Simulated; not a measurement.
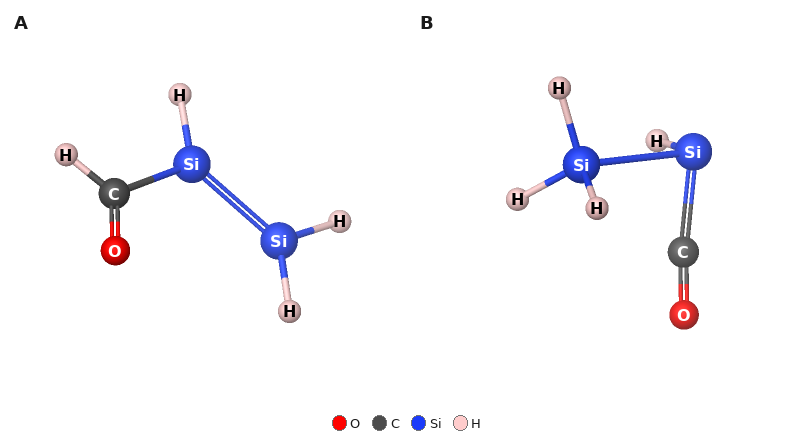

2 stationary structures of one formula. Geometries: PBE0-D4/def2-TZVP. Electronic energies: RHF-CCSD(T) (frozen core)/def2-TZVPP, without zero-point energy. No frequency run is at hand to confirm each as a minimum. Each is one conformer, not always the lowest.

Are they conformers, stereoisomers or constitutional isomers?

They are constitutional isomers of CH4OSi2: A `O=C[SiH]=[SiH2]`, B `O=C=[SiH][SiH3]`.

Which structure is the most stable?

B is lowest (C1); A lies 25.1 kcal/mol above it.

Cost: of two timed runs behind this (CCSD(T)/def2-TZVPP; inputs of 8 atoms), the shorter took 78 s of wall time and the longer 82 s, on 2 threads of Arm Neoverse V1. The hosts were shared, and the program was a development build.
